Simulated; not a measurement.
# Sr on Pt(100): change of the work function

Wanted: Δφ(θ) for Sr/Pt(100), starting from the hollow site.

Program: an electronic-structure code. Level of theory: plane-wave DFT, PBE-D3(BJ), built-in PAW, in the first sound run; inputs show where later runs differ. Results are calculated unless marked as measured.

## 1. Set-up

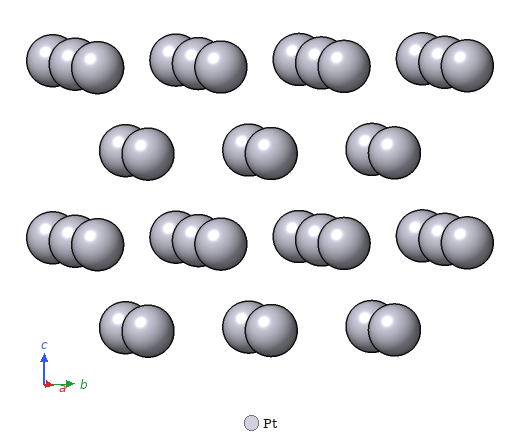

The starting structure, seen from the side, with the c axis up (platinum light grey). 2×3×1 cells are drawn. Some periodic images of atoms are drawn too.

The cell holds 4 atoms: 4 Pt. Its edges and angles: a = 2.772 Å, b = 2.772 Å, c = 23.880 Å, α = 90.0°, β = 90.0°, γ = 90.0°. Vacuum lies along c.

## 2. The clean slab

The bare slab comes first, as the zero from which every change is counted. The two lowest layers are held at bulk places and the upper ones relax. The dipole correction removes the false field that a one-sided slab makes across the periodic vacuum, so each face gets a flat vacuum level of its own.

input.yaml reads:

```yaml
crystal:
  lattice:
    - [2.7718585823, 0.0, 0.0]
    - [0.0, 2.7718585823, 0.0]
    - [0.0, 0.0, 23.88]
  atoms:
    - { symbol: Pt, position: [0.5, 0.5, 0.3768844221] }
    - { symbol: Pt, position: [0.0, 0.0, 0.458961474] }
    - { symbol: Pt, position: [0.5, 0.5, 0.541038526] }
    - { symbol: Pt, position: [0.0, 0.0, 0.6231155779] }
kpoints:
  mp_grid: { grid: [11, 11, 1] }
hamiltonian:
  xc: pbe
  dispersion: d3bj
scf:
  occupations: { method: fermi_dirac, width: 0.1 }
  convergence: { dr2_threshold: 1.0e-08 }
efield:
  axis: 3
  dipole_correction: true
  ramp_position: 0.97
  ramp_width: 0.06
relax:
  f_tol: 0.02
  max_steps: 60
  constraints: [{ sites: [0, 1] }]
output:
  write_potential: true
  write_density: true
  volumetric_format: npy
```

Run with:

```console
> dft run input.yaml --threads 4 --pin off --max-ram 12288MiB --backend cpu --events-out ev --progress --plain --runs-dir out
```

Numbers of over 12 decimals in the logs are rounded to 6 here.

Log:

```text
Engine: dft, aarch64-unknown-linux-gnu
Pseudopotentials: kind: paw
Pseudopotential: Pt, paw, valence charge 18, recommended cutoff 420 eV (normal), Pt.paw
Functional definition: PBE
  parameter kappa = 0.804
  parameter beta = 0.066725
  exchange = pbe_x(kappa = kappa, mu = beta*pi^2/3)
  correlation = pbe_c(beta = beta)
Crystal: 4 atoms, lattice volume = 183.475 Å³
Basis set: ecut = 420 eV, 3659 PW (Γ), exchange–correlation on 40×40×320 points (8 copies of the dense FFT grid, shifted against one another)
Bands: 44, of which v1, the nominal top of the filled ones, is band 36 counted from 1 (35 counted from 0)
Symmetry: 8 space group operations
k-points: 21 of 121
Non-local potential: Pt, projectors of the file, l = 0: 3, l = 1: 2, l = 2: 2, l = 3: 1
PAW form: soft (Blöchl's): semilocal exchange-correlation on the pseudo side does not see the compensation charge
PAW one-centre angular grid: Pt, 590 points (default); XC on 64 Gauss nodes
Initial density: superposition of atomic densities (neutral atoms: chi_scale 0, normalization atom), corrected by the library's trained network
Initial wavefunctions: pseudopotential atomic-orbital guess
Functional: x = pbe(κ = 0.804, μ = 0.219515), c = pbe(β = 0.066725)
SCF iter   1: F=—  HF=-50092.639717 eV  |F-HF|=—  |Δ(HF+E_count)|=         —  Δρ=7.64e-3  dr2=5.63e-1  ethr=1.77e-3  p=0.000 e·Å  D=1.04e-13 V/Å  ΔV_dip=-0.00 eV  dr2_dipole=2.03e-7  V_vac-E_F(+/−)=5.20/5.20 eV  ⟨swp⟩=8.1  Hψ=4193  notcnv=0  defer=7
efield: sawtooth ramp at fractional position 0.9700 (set: `efield.ramp_position`, or a place that a band, a saddle search or an elastic batch's reference lends), width 0.0600; the density the first Hamiltonian is built on has a dipole p = 0.000 e·Å; the dipole correction subtracts the counter field D = 1.04e-13 V/Å, which shifts the + side's vacuum level by -0.00 eV against the − side's; the planar-averaged density in the ramp window peaks in size at 3.8e-6 e/Å³
preconditioner: auto → LDOS  [metal: Δε(μ)=0.027 eV  Ē_g=7.419 eV  σ=0.100 eV  W_gap=0.07  n_scr=36 (ndim 8)  ℏωp=17.3 eV  f_vac=0.607  D(μ)=6.83/eV (n_scr^D=54)  β→1.0]
SCF iter   2: F=—  HF=-50092.624891 eV  |F-HF|=—  |Δ(HF+E_count)|=   1.48e-2  Δρ=5.14e-3  dr2=8.78e-2  ethr=7.81e-4  p=0.000 e·Å  D=7.48e-6 V/Å  ΔV_dip=-0.00 eV  dr2_dipole=1.27e-7  V_vac-E_F(+/−)=5.66/5.66 eV  ⟨swp⟩=2.5  Hψ=1298  notcnv=0  defer=18
SCF iter   3: F=—  HF=-50092.617607 eV  |F-HF|=—  |Δ(HF+E_count)|=   7.28e-3  Δρ=1.87e-3  dr2=6.56e-2  ethr=1.22e-4  p=-0.000 e·Å  D=-1.55e-6 V/Å  ΔV_dip=0.00 eV  dr2_dipole=2.74e-8  V_vac-E_F(+/−)=5.54/5.54 eV  ⟨swp⟩=2.0  Hψ=1450  notcnv=0  defer=18
SCF iter   4: F=—  HF=-50092.613399 eV  |F-HF|=—  |Δ(HF+E_count)|=   4.21e-3  Δρ=7.21e-4  dr2=1.55e-3  ethr=9.11e-5  p=-0.000 e·Å  D=-2.41e-7 V/Å  ΔV_dip=0.00 eV  dr2_dipole=2.39e-9  V_vac-E_F(+/−)=5.66/5.66 eV  ⟨swp⟩=2.1  Hψ=1146  notcnv=0  defer=18
SCF iter   5: F=—  HF=-50092.613493 eV  |F-HF|=—  |Δ(HF+E_count)|=   9.41e-5  Δρ=2.63e-4  dr2=1.27e-4  ethr=2.15e-6  p=0.000 e·Å  D=2.83e-7 V/Å  ΔV_dip=-0.00 eV  dr2_dipole=1.13e-10  V_vac-E_F(+/−)=5.64/5.64 eV  ⟨swp⟩=2.3  Hψ=1458  notcnv=0  defer=18
SCF iter   6: F=—  HF=-50092.613524 eV  |F-HF|=—  |Δ(HF+E_count)|=   3.04e-5  Δρ=6.53e-5  dr2=1.86e-5  ethr=1.76e-7  p=0.000 e·Å  D=1.38e-7 V/Å  ΔV_dip=-0.00 eV  dr2_dipole=9.04e-15  V_vac-E_F(+/−)=5.64/5.64 eV  ⟨swp⟩=2.1  Hψ=1387  notcnv=0  defer=18
SCF iter   7: F=—  HF=-50092.613539 eV  |F-HF|=—  |Δ(HF+E_count)|=   1.55e-5  Δρ=2.13e-5  dr2=6.23e-7  ethr=2.59e-8  p=0.000 e·Å  D=6.32e-8 V/Å  ΔV_dip=-0.00 eV  dr2_dipole=2.23e-12  V_vac-E_F(+/−)=5.64/5.64 eV  ⟨swp⟩=2.1  Hψ=1349  notcnv=0  defer=18
SCF iter   8: F=—  HF=-50092.613541 eV  |F-HF|=—  |Δ(HF+E_count)|=   2.07e-6  Δρ=5.50e-6  dr2=1.26e-7  ethr=8.65e-10  p=0.000 e·Å  D=2.19e-8 V/Å  ΔV_dip=-0.00 eV  dr2_dipole=1.26e-12  V_vac-E_F(+/−)=5.64/5.64 eV  ⟨swp⟩=2.8  Hψ=1696  notcnv=0  defer=18
SCF iter   9: F=-50092.613541 eV  HF=-50092.613541 eV  |F-HF|=6.97e-9  |Δ(HF+E_count)|=   4.64e-8  Δρ=1.32e-6  dr2=4.66e-9  ethr=1.39e-11  p=0.000 e·Å  D=1.71e-8 V/Å  ΔV_dip=-0.00 eV  dr2_dipole=3.74e-13  V_vac-E_F(+/−)=5.64/5.64 eV  ⟨swp⟩=8.6  Hψ=7138  notcnv=0
SCF 1 converged in 9 iterations: F = -50092.613541 eV  dr2 = 4.66e-9
  greatest PAW one-centre occupation: 1.000 electrons in one spin orbital (limit 2), on the Pt atom at site 1 (counted from 0), in its partial waves of l = 0
relax step   1: F+E_penalty+E_count = -50092.61354111 eV  Δ(F+E_penalty+E_count) = +0.000e0 eV  max|allowed force component| = 1.325e-1 eV/Å  Δτ_max = 0.0000 Å  (9 SCF iters, accepted)
Initial density: handed on by an earlier stage of this run
Initial wavefunctions: those handed on with the density
iter 1 solved again at ethr=1.44e-4 eV; its pass at ethr=3.10e-3 eV (dr2=1.03e-1 eV) is discarded
SCF iter   1: F=—  HF=-50092.615166 eV  |F-HF|=—  |Δ(HF+E_count)|=         —  Δρ=2.67e-3  dr2=9.84e-2  ethr=1.44e-4  p=0.000 e·Å  D=1.83e-8 V/Å  ΔV_dip=-0.00 eV  dr2_dipole=3.00e-2  V_vac-E_F(+/−)=5.62/5.62 eV  ⟨swp⟩=1.5  Hψ=2547  notcnv=0  defer=18
efield: sawtooth ramp at fractional position 0.9700 (set: `efield.ramp_position`, or a place that a band, a saddle search or an elastic batch's reference lends), width 0.0600; the density the first Hamiltonian is built on has a dipole p = 0.000 e·Å; the dipole correction subtracts the counter field D = 1.83e-8 V/Å, which shifts the + side's vacuum level by -0.00 eV against the − side's; the planar-averaged density in the ramp window peaks in size at 1.0e-6 e/Å³
preconditioner: auto → LDOS  [metal: Δε(μ)=0.011 eV  Ē_g=7.555 eV  σ=0.100 eV  W_gap=0.03  n_scr=36 (ndim 8)  ℏωp=17.3 eV  f_vac=0.608  D(μ)=6.77/eV (n_scr^D=54)  β→1.0]
SCF iter   2: F=—  HF=-50092.614146 eV  |F-HF|=—  |Δ(HF+E_count)|=   1.02e-3  Δρ=9.05e-4  dr2=6.14e-3  ethr=1.37e-4  p=-0.001 e·Å  D=-1.24e-3 V/Å  ΔV_dip=0.03 eV  dr2_dipole=1.28e-3  V_vac-E_F(+/−)=5.66/5.63 eV  ⟨swp⟩=2.0  Hψ=1027  notcnv=0  defer=18
SCF iter   3: F=—  HF=-50092.613291 eV  |F-HF|=—  |Δ(HF+E_count)|=   8.55e-4  Δρ=6.02e-4  dr2=1.68e-3  ethr=8.53e-6  p=0.001 e·Å  D=1.43e-3 V/Å  ΔV_dip=-0.03 eV  dr2_dipole=3.28e-6  V_vac-E_F(+/−)=5.60/5.64 eV  ⟨swp⟩=2.8  Hψ=1677  notcnv=0  defer=18
SCF iter   4: F=—  HF=-50092.613019 eV  |F-HF|=—  |Δ(HF+E_count)|=   2.73e-4  Δρ=1.22e-4  dr2=9.45e-5  ethr=2.34e-6  p=0.000 e·Å  D=3.85e-4 V/Å  ΔV_dip=-0.01 eV  dr2_dipole=4.25e-7  V_vac-E_F(+/−)=5.63/5.64 eV  ⟨swp⟩=2.0  Hψ=1390  notcnv=0  defer=18
SCF iter   5: F=—  HF=-50092.613046 eV  |F-HF|=—  |Δ(HF+E_count)|=   2.76e-5  Δρ=7.13e-5  dr2=4.11e-5  ethr=1.31e-7  p=0.000 e·Å  D=3.99e-4 V/Å  ΔV_dip=-0.01 eV  dr2_dipole=1.24e-8  V_vac-E_F(+/−)=5.63/5.63 eV  ⟨swp⟩=2.0  Hψ=1282  notcnv=0  defer=18
SCF iter   6: F=—  HF=-50092.613053 eV  |F-HF|=—  |Δ(HF+E_count)|=   7.30e-6  Δρ=2.90e-5  dr2=5.06e-6  ethr=5.71e-8  p=0.000 e·Å  D=3.63e-4 V/Å  ΔV_dip=-0.01 eV  dr2_dipole=4.28e-12  V_vac-E_F(+/−)=5.63/5.63 eV  ⟨swp⟩=1.1  Hψ=911  notcnv=0  defer=18
SCF iter   7: F=—  HF=-50092.613049 eV  |F-HF|=—  |Δ(HF+E_count)|=   4.23e-6  Δρ=9.71e-6  dr2=5.21e-7  ethr=7.03e-9  p=0.000 e·Å  D=3.68e-4 V/Å  ΔV_dip=-0.01 eV  dr2_dipole=2.09e-9  V_vac-E_F(+/−)=5.63/5.63 eV  ⟨swp⟩=1.5  Hψ=1085  notcnv=0  defer=18
SCF iter   8: F=-50092.613050 eV  HF=-50092.613050 eV  |F-HF|=2.45e-8  |Δ(HF+E_count)|=   2.89e-7  Δρ=2.38e-6  dr2=9.36e-9  ethr=1.39e-11  p=0.000 e·Å  D=3.68e-4 V/Å  ΔV_dip=-0.01 eV  dr2_dipole=6.40e-11  V_vac-E_F(+/−)=5.63/5.63 eV  ⟨swp⟩=9.6  Hψ=7474  notcnv=0
SCF 2 converged in 8 iterations: F = -50092.613050 eV  dr2 = 9.36e-9
  greatest PAW one-centre occupation: 1.000 electrons in one spin orbital (limit 2), on the Pt atom at site 2 (counted from 0), in its partial waves of l = 0
relax step   2: F+E_penalty+E_count = -50092.61304955 eV  Δ(F+E_penalty+E_count) = +4.916e-4 eV  max|allowed force component| = 1.615e-1 eV/Å  Δτ_max = 0.0370 Å  (8 SCF iters, rejected (line search))
SCF iter   1: F=—  HF=-50092.615187 eV  |F-HF|=—  |Δ(HF+E_count)|=         —  Δρ=1.37e-3  dr2=2.54e-2  ethr=3.85e-4  p=0.000 e·Å  D=3.68e-4 V/Å  ΔV_dip=-0.01 eV  dr2_dipole=7.68e-3  V_vac-E_F(+/−)=5.63/5.64 eV  ⟨swp⟩=2.7  Hψ=1430  notcnv=0  defer=18
efield: sawtooth ramp at fractional position 0.9700 (set: `efield.ramp_position`, or a place that a band, a saddle search or an elastic batch's reference lends), width 0.0600; the density the first Hamiltonian is built on has a dipole p = 0.000 e·Å; the dipole correction subtracts the counter field D = 3.68e-4 V/Å, which shifts the + side's vacuum level by -0.01 eV against the − side's; the planar-averaged density in the ramp window peaks in size at 5.0e-7 e/Å³
preconditioner: auto → LDOS  [metal: Δε(μ)=0.002 eV  Ē_g=7.539 eV  σ=0.100 eV  W_gap=0.01  n_scr=36 (ndim 8)  ℏωp=17.3 eV  f_vac=0.608  D(μ)=6.85/eV (n_scr^D=54)  β→1.0]
SCF iter   2: F=—  HF=-50092.615029 eV  |F-HF|=—  |Δ(HF+E_count)|=   1.58e-4  Δρ=4.81e-4  dr2=1.76e-3  ethr=3.53e-5  p=0.001 e·Å  D=1.31e-3 V/Å  ΔV_dip=-0.03 eV  dr2_dipole=4.11e-4  V_vac-E_F(+/−)=5.61/5.64 eV  ⟨swp⟩=1.8  Hψ=1143  notcnv=0  defer=18
SCF iter   3: F=—  HF=-50092.614766 eV  |F-HF|=—  |Δ(HF+E_count)|=   2.63e-4  Δρ=3.01e-4  dr2=4.52e-4  ethr=2.45e-6  p=-0.000 e·Å  D=-3.26e-4 V/Å  ΔV_dip=0.01 eV  dr2_dipole=8.02e-9  V_vac-E_F(+/−)=5.64/5.63 eV  ⟨swp⟩=3.0  Hψ=1692  notcnv=0  defer=18
SCF iter   4: F=—  HF=-50092.614701 eV  |F-HF|=—  |Δ(HF+E_count)|=   6.51e-5  Δρ=6.00e-5  dr2=1.90e-5  ethr=6.28e-7  p=0.000 e·Å  D=1.94e-4 V/Å  ΔV_dip=-0.00 eV  dr2_dipole=8.55e-8  V_vac-E_F(+/−)=5.63/5.63 eV  ⟨swp⟩=2.0  Hψ=1342  notcnv=0  defer=18
SCF iter   5: F=—  HF=-50092.614723 eV  |F-HF|=—  |Δ(HF+E_count)|=   2.15e-5  Δρ=3.23e-5  dr2=8.76e-6  ethr=2.64e-8  p=0.000 e·Å  D=1.83e-4 V/Å  ΔV_dip=-0.00 eV  dr2_dipole=3.27e-11  V_vac-E_F(+/−)=5.63/5.63 eV  ⟨swp⟩=2.1  Hψ=1346  notcnv=0  defer=18
SCF iter   6: F=—  HF=-50092.614718 eV  |F-HF|=—  |Δ(HF+E_count)|=   4.28e-6  Δρ=1.65e-5  dr2=1.62e-6  ethr=1.22e-8  p=0.000 e·Å  D=1.86e-4 V/Å  ΔV_dip=-0.00 eV  dr2_dipole=1.36e-11  V_vac-E_F(+/−)=5.63/5.64 eV  ⟨swp⟩=1.1  Hψ=913  notcnv=0  defer=18
SCF iter   7: F=—  HF=-50092.614719 eV  |F-HF|=—  |Δ(HF+E_count)|=   1.42e-7  Δρ=5.51e-6  dr2=1.99e-7  ethr=2.25e-9  p=0.000 e·Å  D=1.78e-4 V/Å  ΔV_dip=-0.00 eV  dr2_dipole=2.55e-11  V_vac-E_F(+/−)=5.63/5.63 eV  ⟨swp⟩=1.5  Hψ=1046  notcnv=0  defer=18
SCF iter   8: F=-50092.614719 eV  HF=-50092.614719 eV  |F-HF|=1.55e-8  |Δ(HF+E_count)|=   9.19e-8  Δρ=1.21e-6  dr2=2.01e-9  ethr=1.39e-11  p=0.000 e·Å  D=1.77e-4 V/Å  ΔV_dip=-0.00 eV  dr2_dipole=5.41e-12  V_vac-E_F(+/−)=5.63/5.64 eV  ⟨swp⟩=9.3  Hψ=7135  notcnv=0
SCF 3 converged in 8 iterations: F = -50092.614719 eV  dr2 = 2.01e-9
relax step   3: F+E_penalty+E_count = -50092.61471865 eV  Δ(F+E_penalty+E_count) = -1.178e-3 eV  max|allowed force component| = 4.617e-3 eV/Å  Δτ_max = 0.0174 Å  (8 SCF iters, accepted)
NSCF: frozen V_eff on 21 k-points
the band table was solved once a step of the walk had ended and its energy, with any forces and stress, was formed, with the checks that follow a solve (5041 applications of the Hamiltonian). They found nothing against the state; the energy, forces and stress were not computed again (output.eigenvalues in the input reference)
WARN: The input density's exchange-correlation potential varies sharply where the density is thin. Do not read a vacuum level from v_tot or v_xc, or from such a field of the output density. On a cell that repeats whose density bears no net charge and no dipole along the vacuum's axis use v_es (v_loc + v_h of the components); under efield.dipole_correction with no amplitude use v_es + v_field, which holds any external [...]
SCF converged after 8 iterations
Free energy (F): -50092.614719 eV
Harris-Foulkes:  -50092.614719 eV  (|F-HF|=1.55e-8)
Internal energy: -50092.394362 eV  (E = F + TS)
E sigma→0 (E₀):  -50092.504540 eV
Entropy (-TS):   -0.220357 eV (-55.089 meV/atom)
Fermi energy:    3.875775 eV
Dipole field:    D = 0.000180 V/Å  (p = 0.000183 e·Å, saw-weighted, corrected)
Work function:   Φ+ = 5.6308 eV   Φ− = 5.6351 eV
Levels:          The Fermi level and band energies are counted from a zero that moves with the ramp; work functions are not
--- Per-component energies (eV) ---
  E_band       = -1891.450628
  E_kinetic    = 2548.085950
  E_local      = -117810.004721  (includes V_loc(G=0)·N_el)
  E_nonlocal   = 800.964278
  E_hartree    = 57465.962599
  E_xc         = -1044.439283
  E_vxc        = -1207.550825  (∫ρ·V_xc dr)
  E_paw        = -37816.522490  (= ΣΔE_a)
  E_vpaw       = -1154.870801  (= ΣTr[D̂ρ^β])
  E_aug_tail   = 0.000795  (compensation charges beyond the density's cutoff)
  E_efield     = 0.000000  (sawtooth field / dipole correction)
  E_vefield    = 0.000053  (∫n·V_field dr)
  E_ewald      = 45765.752662
  E_disp       = -2.194152  (pairwise vdW)
  E_smearing   = -0.220357  (= −TS)
  E_closure    = 0.000000  (closes the sum)
  Σ components = -50092.614719   (vs F -50092.614719, Δ=0.00e0)
--- Forces (eV/Å), atoms counted from 1 ---
  atom   1  Pt    -0.00000000     0.00000000     0.12692950
  atom   2  Pt     0.00000000     0.00000000    -0.12672451
  atom   3  Pt     0.00000000     0.00000000    -0.00461682
  atom   4  Pt     0.00000000     0.00000000     0.00442234
  max |Σ_I F_I| component: 1.05e-5 eV/Å
--- Band table (eV; the first three rows and the last of 21) ---
  k-point 0: bands = [... 32 lower, 3.1041, 3.1873, 3.1873, 3.8242, 4.0159, 4.1430, 4.1430, 4.1601, ... 4 higher]
  k-point 1: bands = [... 32 lower, 2.6672, 2.7102, 3.4748, 3.5575, 3.6195, 3.8908, 4.2121, 4.8175, ... 4 higher]
  k-point 2: bands = [... 32 lower, 2.3928, 2.4628, 3.3310, 3.3677, 3.5157, 3.8772, 4.1869, 5.8363, ... 4 higher]
  k-point 20: bands = [... 32 lower, 4.0553, 4.2082, 4.6749, 4.7829, 6.5536, 7.6994, 9.0937, 10.3782, ... 4 higher]
--- Relaxed structure (3 steps of the walk, 2 accepted, 0 SCFs on fresh bases) ---
  F+E_penalty+E_count = -50092.61471865 eV   max|allowed force component| = 4.617e-3 eV/Å
  atoms:
    - { symbol: Pt, position: [0.5, 0.5, 0.3768844221] }
    - { symbol: Pt, position: [0.0, 0.0, 0.458961474] }
    - { symbol: Pt, position: [0.5, 0.5, 0.541085] }
    - { symbol: Pt, position: [0, 0.0, 0.622388] }
```

Run time: 10 s. Hardware: 4 threads of Arm Neoverse V2, shared host; peak memory 0.51 GiB; 40 s of CPU time.

Relaxation path:

```
step  energy less that of the first step (eV)  largest force component (eV/Å)
   1                                   0.0000                          0.1325
   2                                   0.0005                          0.1615
   3                                  -0.0012                          0.0046
```

Relaxation step 2 was tried and not accepted.

Forces are held to the 8 operations that the run works with; a distortion that breaks them can't arise in this run.

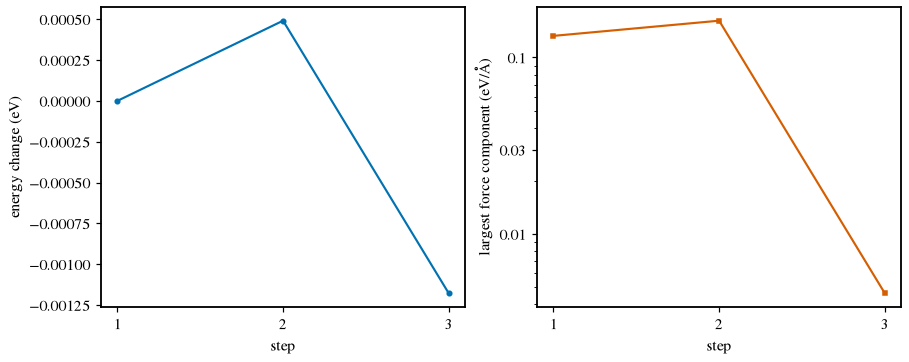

Energy and largest force along the relaxation.

The atoms that moved most (Å):

```
atom     dx     dy      dz  length
 Pt4  0.000  0.000  -0.017   0.017
```

Final coordinates:

```cif
data_structure
_symmetry_space_group_name_H-M 'P 1'
_symmetry_Int_Tables_number 1
_cell_length_a 2.7719
_cell_length_b 2.7719
_cell_length_c 23.8800
_cell_angle_alpha 90.000
_cell_angle_beta 90.000
_cell_angle_gamma 90.000
_cell_volume 183.47
loop_
_atom_site_label
_atom_site_type_symbol
_atom_site_fract_x
_atom_site_fract_y
_atom_site_fract_z
_atom_site_occupancy
Pt1 Pt 0.50000 0.50000 0.37688 1
Pt2 Pt 0.00000 0.00000 0.45896 1
Pt3 Pt 0.50000 0.50000 0.54109 1
Pt4 Pt 0.00000 0.00000 0.62239 1
```

This step gave:

```yaml
energy_at_zero_smearing: -50092.5045 eV
work_function_upper_face: 5.631 eV
dipole_along_the_normal: 1.83e-4 e·Å
```

Running mean over 1.96 Å of the planar mean; the ramp of the sawtooth is left out. Table of electron's electrostatic potential energy less the Fermi level by z:

```
z (Å)  electron's electrostatic potential energy less the Fermi level (eV)
    3                                                                 5.64
    4                                                                 5.63
    5                                                                 5.63
    6                                                                 5.59
    7                                                                 4.94
    8                                                                -3.04
    9                                                                -11.3
   10                                                                -12.0
   11                                                                -12.2
   12                                                                -12.3
   13                                                                -12.3
   14                                                                -12.2
   15                                                                -11.0
   16                                                                -1.31
   17                                                                 5.16
   18                                                                 5.60
   19                                                                 5.63
   20                                                                 5.63
```

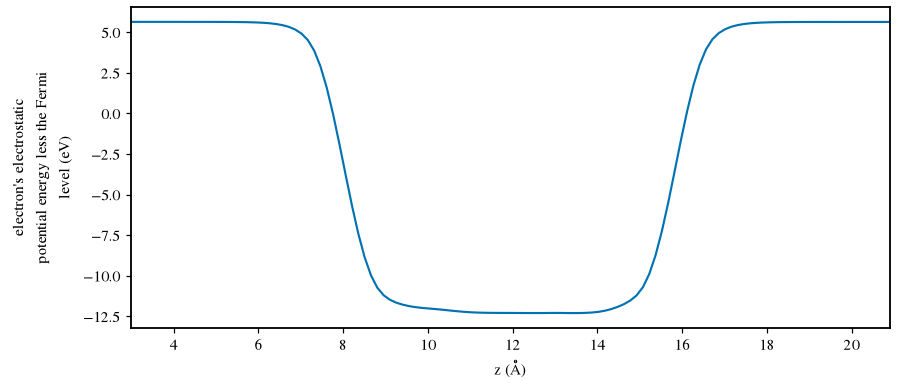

Electron's electrostatic potential energy less the Fermi level against z.

The relaxation took 3 steps and lowered the energy by 0.0012 eV; the largest force on the free atoms ends at 0.0046 eV/Å.

The work function of the upper face is 5.63 eV.

(Part 1 of 5 ends here.)

[Logs are printed without paths, hosts, clocks, repeated set-up lines and the standing remarks that a program may print on its own settings, such as how far it seeks lower states.]

[Hosts, paths, dates, database ids (printed as entryN), source tags and the programs' standing remarks are cut or masked in the printed files.]

[Maps of the electrostatic potential energy from the program leave out the sawtooth potential of an applied field or a dipole correction, so their vacuum need not be flat; planar profiles and work functions include it.]
